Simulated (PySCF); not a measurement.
Molecule: C₄H₈, SMILES C1CCC1.

Kohn-Sham orbital energies near the frontier, PBE0/def2-SVPD, PySCF 2.14.0, at a GFN2-xTB geometry (no frequency check), isolated molecule; empty levels in grey, levels within 0.03 eV side by side.

Question: Where do the frontier orbitals lie?

Answer: HOMO at −8.50 eV, LUMO at 0.90 eV, 9.41 eV apart.

Question: Is the HOMO or the LUMO degenerate, or nearly so?

Answer: The HOMO is one of 2 levels that coincide within 0.005 eV and the LUMO stands alone.

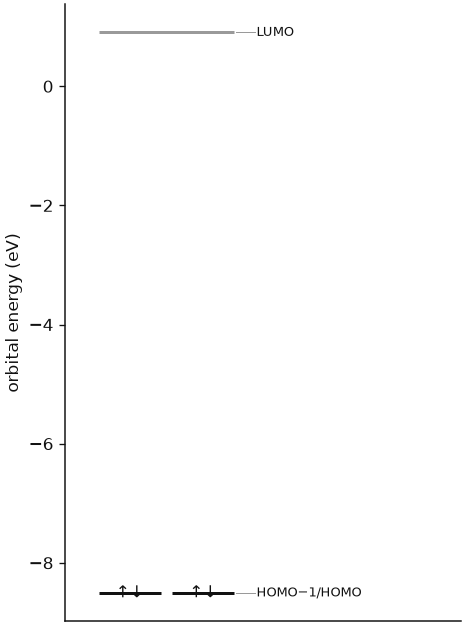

Known limits of this run: the tight-binding geometry is rougher than a DFT one and adds to the error; one conformer of a flexible molecule; empty levels above zero depend strongly on the basis.

Run time: the TDDFT PBE0/def2-SVPD run behind this (12 atoms in its input) took 21 s of wall time on one thread (processor not recorded).
